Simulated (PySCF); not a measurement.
**NMR shielding calculation, with input and output: C3H7N3OSi**

C3H7N3OSi, computed with GIAO PBE0/pcSseg-1 NMR shielding, non-relativistic, gas phase (PySCF 2.14.0).

The geometry comes from this level: GFN2-xTB. It belongs to a series of runs on one base structure; here: CH2 replaced by C=O. Figures and captions count atoms from 1; the log counts them from 0 in places.

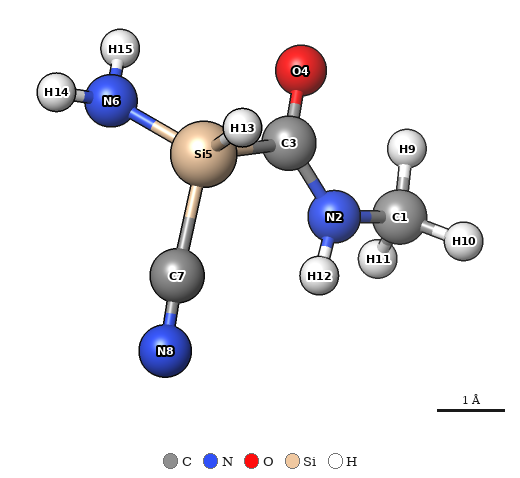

**Figure 1.** The input geometry (ball-and-stick view, seen at a tilt; atoms are numbered from 1 in the order of the input). Bond lengths as drawn: C–H 1.09 Å, C–N 1.15 to 1.44 Å, C–O 1.22 Å, C–Si 1.87 to 1.92 Å, H–N 1.01 Å, H–Si 1.47 Å and N–Si 1.71 Å.

Input
```
{"job": {"kind": "nmr", "xc": "PBE0", "basis": "pcSseg-1"}, "charge": 0, "multiplicity": 1}
C      2.548744    -0.253930    -0.614140
N      1.110436    -0.368494    -0.539373
C      0.402542    -0.068353     0.567076
O      0.927494     0.298541     1.606520
Si    -1.504207    -0.263265     0.496322
N     -2.106064     1.184455     1.179154
C     -1.970166    -0.290685    -1.315707
N     -2.198813    -0.341620    -2.437813
H      2.903198     0.031022     0.375431
H      2.994674    -1.208108    -0.900855
H      2.839755     0.510323    -1.337559
H      0.620303    -0.622548    -1.382684
H     -1.925272    -1.556052     1.049386
H     -3.091019     1.330496     1.332250
H     -1.556018     1.626206     1.900079
```

The first line tells a small driver script what to run in PySCF; the rest is the geometry in Å.

Launched with:
```bash
OMP_NUM_THREADS=1 python <driver script> task.json out
```

What the program printed
```
coarse grid: 13496 points
cycle   1  E = -646.7290455520  dE =  1.107e+00  |g| = 9.378e-01  |ddm| = 3.570e+00
cycle   2  E = -645.8555561342  dE =  8.735e-01  |g| = 2.227e+00  |ddm| = 2.575e+00
cycle   3  E = -646.8980027282  dE = -1.042e+00  |g| = 2.504e-01  |ddm| = 2.076e+00
cycle   4  E = -646.9079940138  dE = -9.991e-03  |g| = 1.386e-01  |ddm| = 2.890e-01
cycle   5  E = -646.9115018865  dE = -3.508e-03  |g| = 4.131e-02  |ddm| = 1.108e-01
cycle   6  E = -646.9117919478  dE = -2.901e-04  |g| = 2.118e-02  |ddm| = 3.309e-02
cycle   7  E = -646.9118849730  dE = -9.303e-05  |g| = 4.058e-03  |ddm| = 1.387e-02
cycle   8  E = -646.9118883470  dE = -3.374e-06  |g| = 1.134e-03  |ddm| = 3.352e-03
final grid: 127344 points
cycle   9  E = -646.9627126440  dE = -1.212e-05  |g| = 1.323e-02  |ddm| = 2.258e-02
cycle  10  E = -646.9626188430  dE =  9.380e-05  |g| = 2.572e-02  |ddm| = 2.634e-02
cycle  11  E = -646.9627451526  dE = -1.263e-04  |g| = 3.024e-03  |ddm| = 1.893e-02
cycle  12  E = -646.9627470150  dE = -1.862e-06  |g| = 3.889e-04  |ddm| = 2.377e-03
cycle  13  E = -646.9627470437  dE = -2.869e-08  |g| = 1.333e-04  |ddm| = 4.194e-04
cycle  14  E = -646.9627470475  dE = -3.857e-09  |g| = 3.559e-05  |ddm| = 1.180e-04
cycle  15  E = -646.9627470477  dE = -1.310e-10  |g| = 2.573e-05  |ddm| = 3.725e-05
```

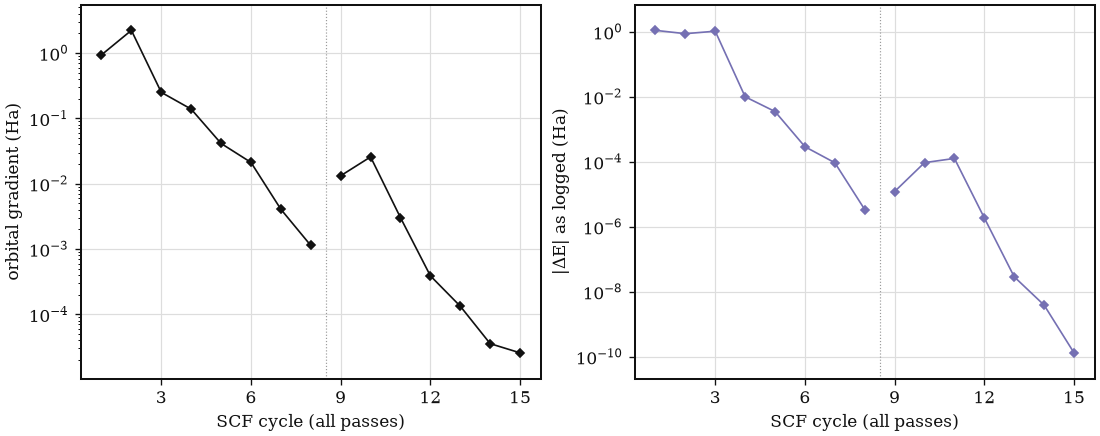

**Figure 2.** Convergence of the self-consistent field: orbital gradient and size of the energy change against the SCF cycle. The dotted line marks the change from a coarse to the final integration grid. The first 8 cycles use a coarse grid, the final grid takes over at cycle 9, and the field converges after 15 cycles in all.

```
converged SCF energy = -646.9627470477

GIAO shielding tensors (ppm)
atom      isotropic    diamagn.    paramagn.     s11        s22        s33       span
  0 C      162.361     243.913     -81.552    129.824    170.861    186.396     56.572
  1 N      124.389     331.229    -206.841      2.735    168.445    201.987    199.252
  2 C        9.065     253.010    -243.945    -74.660      5.100     96.755    171.415
  3 O     -109.791     401.854    -511.645   -505.110   -200.615    376.352    881.461
  4 Si     421.266     880.161    -458.894    384.837    399.770    479.192     94.355
  5 N      261.866     315.821     -53.955    229.818    261.114    294.667     64.849
  6 C       60.063     265.335    -205.272    -54.999    -52.889    288.077    343.076
  7 N      -90.796     338.299    -429.095   -297.283   -266.834    291.728    589.011
  8 H       27.069      29.235      -2.166     22.550     27.575     31.081      8.532
  9 H       29.256      27.750       1.506     23.783     27.489     36.497     12.715
 10 H       29.204      28.542       0.661     23.669     27.530     36.413     12.744
 11 H       25.884      38.134     -12.249     18.888     28.648     30.116     11.229
 12 H       26.697      28.187      -1.490     23.177     25.081     31.833      8.656
 13 H       31.118      27.567       3.552     23.298     26.736     43.320     20.023
 14 H       30.551      30.901      -0.350     22.232     27.494     41.927     19.696
```

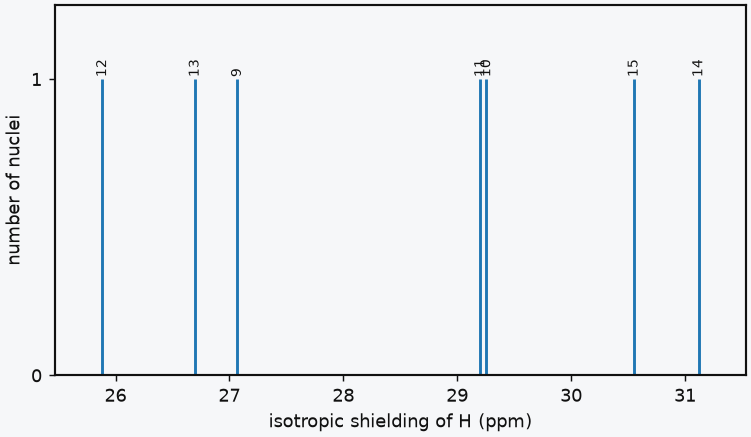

**Figure 3.** Isotropic shieldings of the hydrogen nuclei in this fixed geometry, labelled by atom number; shielding grows to the right, so chemical shift grows to the left. The least shielded is H12 (25.9 ppm), the most shielded H14 (31.1 ppm).

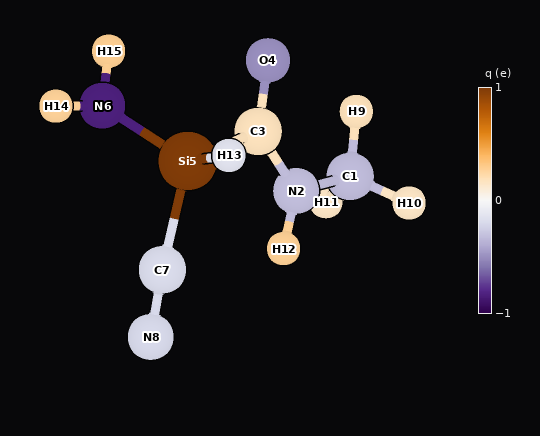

**Figure 4.** IAO charges, as the colour of each atom (ball-and-stick view, seen at a tilt; atoms are numbered from 1 in the order of the input). By element: C −0.32 to +0.18, N −0.83 to −0.20, O −0.50, Si +0.99 and H −0.13 to +0.29 e.

Summary

- outcome: converged
- total energy: −646.962747 hartree
- HOMO: −7.35 eV
- LUMO: −0.82 eV
- dipole moment: 1.17 D
- isotropic shielding, C: 9.1 to 162.4 ppm
- isotropic shielding, N: −90.8 to 261.9 ppm
- isotropic shielding, O: −109.8 ppm
- isotropic shielding, Si: 421.3 ppm
- isotropic shielding, H: 25.9 to 31.1 ppm
- hardware: 1 CPU thread, shared host
- wall time: 50 s
- peak memory: 0.75 GiB

Hardware used: one thread of Arm Neoverse N1. The machine was shared with other jobs.
